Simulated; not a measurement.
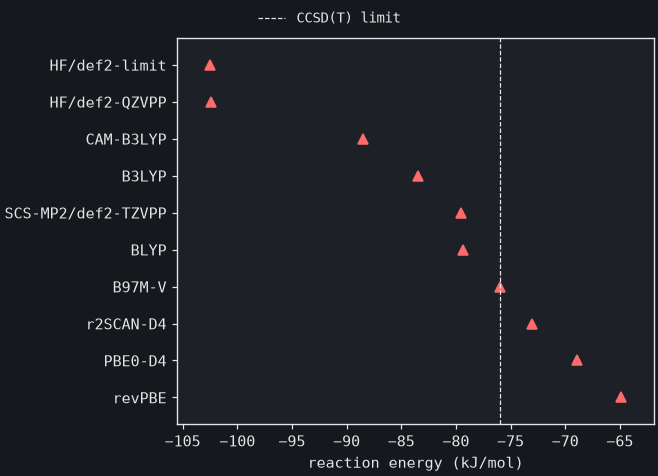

Electronic reaction energy of BSiH₅SO₂ (OB(O)S[SiH3]) + CH₄O (CO) → CH₅BO₃ (COB(O)O) + SiH₄S ([SiH3]S) (SMILES in brackets) at several levels (functionals in def2-TZVPP unless a basis is named), isolated molecules at PBE0-D4 triple-zeta geometries, minima by their frequencies, no zero-point or thermal terms. The line is frozen-core CCSD(T) at the basis limit (MP2 extrapolated from triple and quadruple zeta, plus CCSD(T) less MP2 in a smaller set). No dispersion term is added to CAM-B3LYP, B3LYP, BLYP and revPBE. The distance of SCS-MP2/def2-TZVPP to the limit includes basis error.

**Which level comes closest to the line (CCSD(T) limit), and which misses most?**

Closest B97M-V (−76.0 kJ/mol), against −75.9 kJ/mol; farthest HF/def2-limit (−102.5 kJ/mol).

**Give the values.**

```csv
level,kJ/mol,less CCSD(T) limit
HF/def2-limit,−102.5,−26.5
HF/def2-QZVPP,−102.4,−26.5
CAM-B3LYP,−88.5,−12.6
B3LYP,−83.4,−7.5
SCS-MP2/def2-TZVPP,−79.5,−3.6
BLYP,−79.3,−3.4
B97M-V,−76.0,−0.1
r2SCAN-D4,−73.0,2.9
PBE0-D4,−68.9,7.0
revPBE,−64.9,11.0
CCSD(T) limit,−75.9,0.0
```

Known limits of this run: one conformer of each flexible molecule.
